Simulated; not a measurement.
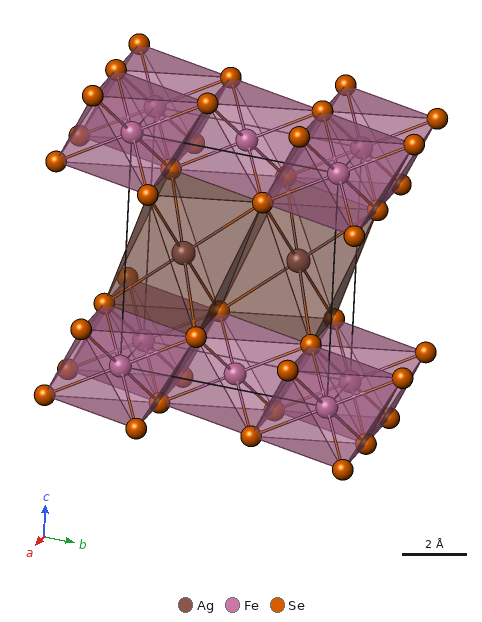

**Figure 1.** The input geometry (polyhedral view of the reduced cell, seen slightly off an axis; polyhedra are completed across the faces of the cell). An atom can appear more than once, as a periodic image.

# Run report: FeAgSe2, single-point calculation (part 1 of 2)

FeAgSe2 (8 atoms in the cell), computed with DFT LDA+U+J, scalar-relativistic, plane waves, PAW, U = 2 eV, J = 0.5 eV on Fe atom 2 d; U = 2 eV, J = 0.5 eV on Fe atom 6 d, spin-polarised.

The structure was built on a prototype by a generator; it need not be a known phase. It belongs to a series of runs on one base structure; here: antiferromagnetic start, free. Figures and captions count atoms from 1; the log counts them from 0 in places.

**Output**
```
Ag: projections on atomic orbitals take those of the free atom [Ar 3d10] 4s2 4p6 4d10 5s1, of charge +0.00 (hamiltonian.pseudopotentials.projection_atoms); the dataset's partial waves leave at most 1.2e-5 of an orbital's norm unspanned inside its sphere
Fe: projections on atomic orbitals take those of the free atom [Ne] 3s2 3p6 3d6 4s2, of charge +0.00 (hamiltonian.pseudopotentials.projection_atoms); the dataset's partial waves leave at most 1.1e-6 of an orbital's norm unspanned inside its sphere
Se: projections on atomic orbitals take those of the free atom [Ar] 3d10 4s2 4p4, of charge +0.00 (hamiltonian.pseudopotentials.projection_atoms); the dataset's partial waves leave at most 2.3e-6 of an orbital's norm unspanned inside its sphere
Engine: dft, aarch64-unknown-linux-gnu
Pseudopotentials: kind: paw
Pseudopotential: Ag, paw, valence charge 19, recommended cutoff 420 eV (normal), Ag.paw
Pseudopotential: Fe, paw, valence charge 16, recommended cutoff 420 eV (normal), Fe.paw
Pseudopotential: Se, paw, valence charge 16, recommended cutoff 420 eV (normal), Se.paw
Functional definition: SPW92
  exchange = slater_x
  correlation = pw_c
Crystal: 8 atoms, lattice volume = 186.294 Å³
Basis set: ecut = 420 eV, 3649 PW (Γ)
Bands: 87, of which v1, the nominal top of the filled ones, is band 67 counted from 1 (66 counted from 0)
Symmetry: 4 space group operations
Space group: C2/m (ITA 12), of the structure as read, at distance tolerance 5.7e-5 Å
Magnetic group: BNS 12.63 (UNI 70), of the structure as read, at distance tolerance 5.7e-5 Å
k-points: 34 of 108
Non-local potential: Ag, projectors of the file, l = 0: 3, l = 1: 2, l = 2: 2, l = 3: 1
Non-local potential: Fe, projectors of the file, l = 0: 3, l = 1: 2, l = 2: 3, l = 3: 1
Non-local potential: Se, projectors of the file, l = 0: 2, l = 1: 2, l = 2: 3, l = 3: 1
PAW form: soft (Blöchl's): semilocal exchange-correlation on the pseudo side does not see the compensation charge
PAW frozen core: Ag, regenerated for the run's functional, and the local potential with it (the file was generated under x = pbe(κ = 0.804, μ = 0.2195149727645171), c = pbe(β = 0.06672455060314922))
PAW frozen core: Fe, regenerated for the run's functional, and the local potential with it (the file was generated under x = pbe(κ = 0.804, μ = 0.2195149727645171), c = pbe(β = 0.06672455060314922))
PAW frozen core: Se, regenerated for the run's functional, and the local potential with it (the file was generated under x = pbe(κ = 0.804, μ = 0.2195149727645171), c = pbe(β = 0.06672455060314922))
PAW one-centre angular grid: Ag, 590 points (default); XC on 64 Gauss nodes
PAW one-centre angular grid: Fe, 590 points (default); XC on 64 Gauss nodes
PAW one-centre angular grid: Se, 590 points (default); XC on 64 Gauss nodes
Initial density: superposition of atomic densities (chi_scale 0.1, normalization cell, long waves kept (reshape's long-wave potential 0.20 eV rms))
Starting moments: Σ|m| = 10 μB on 2 of 8 sites
Starting magnetic order: antiferromagnet; a translation exchanges its spin sublattices: spin-degenerate at every k-point
Initial wavefunctions: pseudopotential atomic-orbital guess
Functional: x = slater, c = lda
SCF iter   1: F=—  HF=-45295.279053 eV  |F-HF|=—  |Δ(HF+E_count)|=         —  Δρ=2.28e-1 (↑2.28e-1 ↓2.28e-1)  dr2=3.98e2  dr2_m=4.28e1  M=0.000 μB ∫|m|=2.011 μB  β_m=0.30  ethr=3.10e-3  ⟨swp⟩=5.6  Hψ=10692  notcnv=0  defer=24
preconditioner: auto → Kerker (q_TF=auto, 2.583 Å⁻¹)  [metal: Δε(μ)=0.011 eV  Ē_g=9.003 eV  σ=0.050 eV  W_gap=0.12  n_scr=54 (ndim 8)  ℏωp=21.4 eV  f_vac=0.028  D(μ)=24.68/eV (n_scr^D=354)]
spin=Collinear: Kerker preconditioning applied to the charge; magnetization (m = ρ↑ − ρ↓) channel mixes plain (no charge-response kernel on spin).
SCF iter   2: F=—  HF=-45296.366061 eV  |F-HF|=—  |Δ(HF+E_count)|=    1.09e0  Δρ=1.05e-1 (↑1.05e-1 ↓1.05e-1)  dr2=6.33e1  dr2_m=7.11e-1  M=0.000 μB ∫|m|=9.110 μB  β_m=1.00  ethr=3.10e-3  ⟨swp⟩=4.0  Hψ=6933  notcnv=0  defer=371
SCF iter   3: F=—  HF=-45286.403047 eV  |F-HF|=—  |Δ(HF+E_count)|=    9.96e0  Δρ=5.23e-2 (↑5.23e-2 ↓5.23e-2)  dr2=1.65e1  dr2_m=2.72e-1  M=0.000 μB ∫|m|=9.107 μB  β_m=1.00  ethr=3.10e-3  ⟨swp⟩=3.8  Hψ=6216  notcnv=0  defer=431
SCF iter   4: F=—  HF=-45286.543450 eV  |F-HF|=—  |Δ(HF+E_count)|=   1.40e-1  Δρ=1.17e-1 (↑1.17e-1 ↓1.17e-1)  dr2=6.45e1  dr2_m=1.28e1  M=0.000 μB ∫|m|=4.496 μB  β_m=0.30  ethr=3.10e-3  ⟨swp⟩=3.2  Hψ=6124  notcnv=0  defer=474
SCF iter   5: F=—  HF=-45285.337868 eV  |F-HF|=—  |Δ(HF+E_count)|=    1.21e0  Δρ=5.66e-2 (↑5.66e-2 ↓5.66e-2)  dr2=2.40e1  dr2_m=2.07e0  M=0.000 μB ∫|m|=5.540 μB  β_m=0.30  ethr=3.10e-3  ⟨swp⟩=2.5  Hψ=4556  notcnv=0  defer=447
SCF iter   6: F=—  HF=-45288.476635 eV  |F-HF|=—  |Δ(HF+E_count)|=    3.14e0  Δρ=1.27e-1 (↑1.27e-1 ↓1.27e-1)  dr2=1.08e2  dr2_m=7.90e0  M=0.000 μB ∫|m|=3.378 μB  β_m=0.30  ethr=3.10e-3  ⟨swp⟩=3.0  Hψ=4660  notcnv=0  defer=456
SCF iter   7: F=—  HF=-45285.178439 eV  |F-HF|=—  |Δ(HF+E_count)|=    3.30e0  Δρ=7.44e-2 (↑7.44e-2 ↓7.44e-2)  dr2=1.28e1  dr2_m=7.15e0  M=0.000 μB ∫|m|=8.773 μB  β_m=1.00  ethr=3.10e-3  ⟨swp⟩=3.4  Hψ=5908  notcnv=0  defer=433
SCF iter   8: F=—  HF=-45284.081146 eV  |F-HF|=—  |Δ(HF+E_count)|=    1.10e0  Δρ=2.93e-2 (↑2.93e-2 ↓2.93e-2)  dr2=8.49e0  dr2_m=1.67e-2  M=0.000 μB ∫|m|=8.876 μB  β_m=1.00  ethr=3.10e-3  ⟨swp⟩=2.0  Hψ=5880  notcnv=0  defer=444
SCF iter   9: F=—  HF=-45283.912825 eV  |F-HF|=—  |Δ(HF+E_count)|=   1.68e-1  Δρ=3.36e-2 (↑3.36e-2 ↓3.36e-2)  dr2=1.89e0  dr2_m=1.66e0  M=0.000 μB ∫|m|=7.107 μB  β_m=0.30  ethr=3.10e-3  ⟨swp⟩=2.5  Hψ=3716  notcnv=0  defer=444
Mixer restart at iter 9: flushing history
SCF iter  10: F=—  HF=-45284.753718 eV  |F-HF|=—  |Δ(HF+E_count)|=         —  Δρ=4.07e-2 (↑4.07e-2 ↓4.07e-2)  dr2=6.09e0  dr2_m=1.84e0  M=0.000 μB ∫|m|=6.519 μB  β_m=0.30  ethr=1.41e-3  ⟨swp⟩=1.3  Hψ=3427  notcnv=0  defer=436
SCF iter  11: F=—  HF=-45285.064820 eV  |F-HF|=—  |Δ(HF+E_count)|=   3.11e-1  Δρ=2.02e-2 (↑2.02e-2 ↓2.02e-2)  dr2=2.46e0  dr2_m=9.80e-2  M=0.000 μB ∫|m|=8.122 μB  β_m=1.00  ethr=1.41e-3  ⟨swp⟩=3.0  Hψ=5075  notcnv=0  defer=436
SCF iter  12: F=—  HF=-45284.858500 eV  |F-HF|=—  |Δ(HF+E_count)|=   2.06e-1  Δρ=1.12e-2 (↑1.12e-2 ↓1.12e-2)  dr2=4.51e-2  dr2_m=2.07e-1  M=0.000 μB ∫|m|=7.479 μB  β_m=0.30  ethr=1.41e-3  ⟨swp⟩=2.6  Hψ=4522  notcnv=0  defer=452
SCF iter  13: F=—  HF=-45284.989709 eV  |F-HF|=—  |Δ(HF+E_count)|=   1.31e-1  Δρ=1.30e-2 (↑1.30e-2 ↓1.30e-2)  dr2=3.93e-1  dr2_m=2.28e-1  M=0.000 μB ∫|m|=7.250 μB  β_m=0.30  ethr=3.37e-5  ⟨swp⟩=2.6  Hψ=4931  notcnv=0  defer=454
SCF iter  14: F=—  HF=-45285.036954 eV  |F-HF|=—  |Δ(HF+E_count)|=   4.72e-2  Δρ=3.81e-3 (↑3.81e-3 ↓3.81e-3)  dr2=5.42e-3  dr2_m=2.38e-2  M=0.000 μB ∫|m|=7.485 μB  β_m=0.30  ethr=3.37e-5  ⟨swp⟩=2.0  Hψ=4940  notcnv=0  defer=454
SCF iter  15: F=—  HF=-45285.070345 eV  |F-HF|=—  |Δ(HF+E_count)|=   3.34e-2  Δρ=2.46e-3 (↑2.46e-3 ↓2.46e-3)  dr2=2.26e-2  dr2_m=5.62e-3  M=0.000 μB ∫|m|=7.544 μB  β_m=0.30  ethr=4.05e-6  ⟨swp⟩=2.0  Hψ=5657  notcnv=0  defer=454
Mixer restart at iter 15: flushing history
spin-set hold released at iteration 15 (site moments contracting): the magnetisation degrees of freedom join the quasi-Newton model from the next iteration; the mixer history was flushed
SCF iter  16: F=—  HF=-45285.087817 eV  |F-HF|=—  |Δ(HF+E_count)|=   1.75e-2  Δρ=3.19e-3 (↑3.19e-3 ↓3.19e-3)  dr2=1.24e-2  dr2_m=1.49e-2  M=0.000 μB ∫|m|=7.446 μB  β_m=0.39  ethr=4.05e-6  ⟨swp⟩=2.0  Hψ=4856  notcnv=0  defer=454
SCF iter  17: F=—  HF=-45285.100675 eV  |F-HF|=—  |Δ(HF+E_count)|=   1.29e-2  Δρ=1.58e-3 (↑1.58e-3 ↓1.58e-3)  dr2=8.75e-3  dr2_m=1.90e-3  M=0.000 μB ∫|m|=7.519 μB  β_m=0.25  ethr=4.05e-6  ⟨swp⟩=2.0  Hψ=4929  notcnv=0  defer=454
SCF iter  18: F=—  HF=-45285.110946 eV  |F-HF|=—  |Δ(HF+E_count)|=   1.03e-2  Δρ=1.17e-3 (↑1.17e-3 ↓1.17e-3)  dr2=1.66e-3  dr2_m=1.78e-3  M=0.000 μB ∫|m|=7.472 μB  β_m=0.68  ethr=4.05e-6  ⟨swp⟩=2.0  Hψ=3217  notcnv=0  defer=454
SCF iter  19: F=—  HF=-45285.116453 eV  |F-HF|=—  |Δ(HF+E_count)|=   5.51e-3  Δρ=2.67e-4 (↑2.67e-4 ↓2.67e-4)  dr2=3.51e-4  dr2_m=3.36e-5  M=0.000 μB ∫|m|=7.485 μB  β_m=0.76  ethr=1.24e-6  ⟨swp⟩=2.0  Hψ=4839  notcnv=0  defer=454
SCF iter  20: F=—  HF=-45285.116457 eV  |F-HF|=—  |Δ(HF+E_count)|=   4.47e-6  Δρ=1.44e-4 (↑1.44e-4 ↓1.44e-4)  dr2=1.10e-4  dr2_m=1.18e-5  M=0.000 μB ∫|m|=7.482 μB  β_m=0.88  ethr=2.62e-7  ⟨swp⟩=1.0  Hψ=2775  notcnv=0  defer=454
SCF iter  21: F=—  HF=-45285.116479 eV  |F-HF|=—  |Δ(HF+E_count)|=   2.21e-5  Δρ=2.28e-5 (↑2.28e-5 ↓2.28e-5)  dr2=2.54e-6  dr2_m=4.43e-7  M=0.000 μB ∫|m|=7.478 μB  β_m=0.81  ethr=8.24e-8  ⟨swp⟩=1.8  Hψ=3157  notcnv=0  defer=454
SCF iter  22: F=—  HF=-45285.116613 eV  |F-HF|=—  |Δ(HF+E_count)|=   1.34e-4  Δρ=4.98e-5 (↑4.98e-5 ↓4.98e-5)  dr2=1.33e-5  dr2_m=1.83e-6  M=0.000 μB ∫|m|=7.476 μB  β_m=0.81  ethr=1.89e-9  ⟨swp⟩=2.0  Hψ=4723  notcnv=0  defer=454
SCF iter  23: F=—  HF=-45285.116613 eV  |F-HF|=—  |Δ(HF+E_count)|=   1.33e-7  Δρ=1.73e-5 (↑1.73e-5 ↓1.73e-5)  dr2=1.75e-6  dr2_m=2.12e-7  M=0.000 μB ∫|m|=7.477 μB  β_m=0.82  ethr=1.89e-9  ⟨swp⟩=2.0  Hψ=3426  notcnv=0  defer=454
SCF iter  24: F=-45285.116613 eV  HF=-45285.116613 eV  |F-HF|=1.39e-9  |Δ(HF+E_count)|=   6.68e-8  Δρ=3.17e-6 (↑3.17e-6 ↓3.17e-6)  dr2=3.22e-8  dr2_m=6.58e-9  M=0.000 μB ∫|m|=7.477 μB  ethr=7.46e-11  ⟨swp⟩=13.1  Hψ=23307  notcnv=0
SCF 1 converged in 24 iterations: F = -45285.116613 eV  dr2 = 3.22e-8
  greatest PAW one-centre occupation: 1.004 electrons in one spin orbital (limit 2), on the Fe atom at site 5 (counted from 0), in its partial waves of l = 1
```

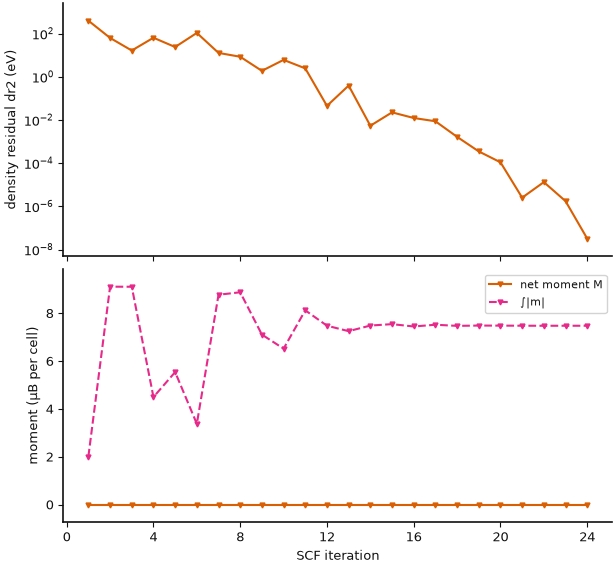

**Figure 2.** Convergence of the self-consistent field: density residual dr2 and magnetic moment against the SCF iteration. The residual falls unevenly and jumps up by a factor of two or more 6 times on the way down. The net moment stays at 0.0 μB per cell.

```
SCF converged after 24 iterations
Magnetization: 0.0000 μB (67.0000 up, 67.0000 down)
Absolute magnetization: 7.4754 μB (∫|ρ↑−ρ↓|, with the PAW one-centre terms)
Spin contamination: 4.1428 ħ² per cell (⟨S²⟩ above its minimum at these occupations)
Per-site moments (μB) at R_I (Å): [(2.0137565438797136e-16, 1.2765119301793102), (3.4391218855399464, 1.0966167896042054), (0.033270605053065415, 1.0966167896042056), (-0.03327060505306568, 1.0966167896042054), (-3.1508634588694114e-16, 1.2765119301793102), (-3.439121885539947, 1.0966167896042052), (-0.03327060505306562, 1.0966167896042054), (0.03327060505306533, 1.0966167896042052)]
Free energy (F): -45285.116613 eV
Harris-Foulkes:  -45285.116613 eV  (|F-HF|=1.39e-9)
Internal energy: -45285.112837 eV  (E = F + TS)
E sigma→0 (E₀):  -45285.114725 eV
Entropy (-TS):   -0.003776 eV (-0.472 meV/atom)
Fermi energy:    8.729045 eV
--- Per-component energies (eV) ---
  E_band       = -3011.366995
  E_kinetic    = 2198.721919
  E_local      = -20984.590950  (includes V_loc(G=0)·N_el)
  E_nonlocal   = -1712.725527
  E_hartree    = 9613.367228
  E_xc         = -997.346806
  E_vxc        = -1142.046152  (∫ρ·V_xc dr)
  E_hubbard    = 1.452811  (on-site DFT+U / exact-exchange correction)
  E_vhub       = -6.639166  (the Hubbard potential's part of the band-sum identity)
  E_paw        = -17473.418828  (= ΣΔE_a)
  E_vpaw       = -590.827150  (= ΣTr[D̂ρ^β])
  E_aug_tail   = -0.000278  (compensation charges beyond the density's cutoff)
  E_ewald      = -15941.694542
  E_core_change = 11.122135  (= ΣΔE_core)
  E_smearing   = -0.003776  (= −TS)
  E_closure    = -0.000000  (closes the sum)
  Σ components = -45285.116613   (vs F -45285.116613, Δ=0.00e0)
--- DFT+U+J on-site energies (Liechtenstein; fll double counting; per corrected site; eV) ---
  site 1 (l=d): U=2.0000  J=0.5000  Tr N=6.3632  E_int=29.868334  E_dc=29.141928  E_U=0.726406
  site 5 (l=d): U=2.0000  J=0.5000  Tr N=6.3632  E_int=29.868334  E_dc=29.141928  E_U=0.726406
--- Specified on-site occupations, and those of the state reported ---
  electrons in the specified blocks: 9.9000 specified, 12.7263 found
  site 5 (l=d) ↑: largest change of an orbital's occupation 0.4596; electrons 0.1000 specified, 1.4413 found; spectral distance 0.6778
  site 1 (l=d) ↓: largest change of an orbital's occupation 0.4596; electrons 0.1000 specified, 1.4413 found; spectral distance 0.6778
  site 5 (l=d) ↓: largest change of an orbital's occupation 0.0270; electrons 4.8500 specified, 4.9219 found; spectral distance 0.0465
  site 1 (l=d) ↑: largest change of an orbital's occupation 0.0270; electrons 4.8500 specified, 4.9219 found; spectral distance 0.0465
--- Forces (eV/Å), atoms counted from 1 ---
  atom   1  Ag     0.00000000     0.00000000    -0.00000000
  atom   2  Fe     0.00000000     0.00000000     0.00000000
  atom   3  Se     0.00000000     0.02886616    -0.03484809
  atom   4  Se     0.00000000    -0.02886616     0.03484809
  atom   5  Ag     0.00000000    -0.00000000     0.00000000
  atom   6  Fe     0.00000000     0.00000000     0.00000000
  atom   7  Se     0.00000000     0.02886616    -0.03484809
  atom   8  Se     0.00000000    -0.02886616     0.03484809
  max |Σ_I F_I| component: 6.94e-18 eV/Å
--- Stress (GPa, compression-positive) ---
      -12.580279       0.000000      -0.000000
        0.000000     -11.309607      -0.182918
       -0.000000      -0.182881     -12.292875
  P = ⅓ Tr σ = -12.0609 GPa (-120.609 kbar)
--- Band table (eV; the first three rows and the last of 68) ---
```

Run time: the run behind this (8 atoms in its input) needed 53 s of wall time on 4 threads of Arm Neoverse N1, with a peak memory of 1.4 GiB. Command: `dft run input.yaml --threads 4 --pin off --max-ram 6144MiB --backend cpu --events-out ev --progress --plain --runs-dir out`. The host was shared, so the time is rough. The program was a development build.
